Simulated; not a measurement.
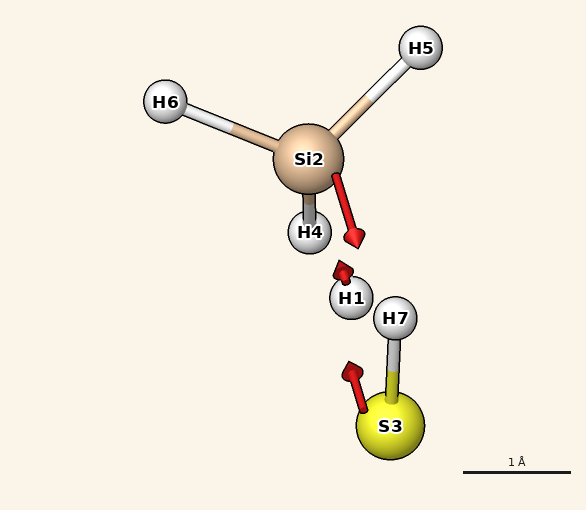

Arrows show the forces on the atoms, 0.7 Å of arrow for 1 eV/Å; forces under a tenth of the largest aren't drawn. State: neutral, doublet. Level of theory: PBE0-D4/def2-SVP.

### On which atom is the force largest, and how large is it?

On Si2: 1.41 eV/Å.

List the force components in the frame of the picture (x right, y up, z towards the viewer), in eV/Å.

| atom | Fx | Fy | Fz |
| --- | --- | --- | --- |
| H1 | −0.10 | 0.32 | −0.25 |
| Si2 | 0.31 | −1.00 | 0.96 |
| S3 | −0.20 | 0.67 | −0.71 |
| H4 | 0.00 | 0.00 | 0.01 |
| H5 | 0.00 | 0.00 | 0.00 |
| H6 | 0.00 | 0.00 | 0.00 |
| H7 | 0.00 | 0.00 | −0.01 |

Cost: the PBE0-D4/def2-SVP run behind this (7 atoms in its input) took 48 s of wall time on 2 threads of Arm Neoverse N1. The host was shared, so the time is rough. The program was a development build.
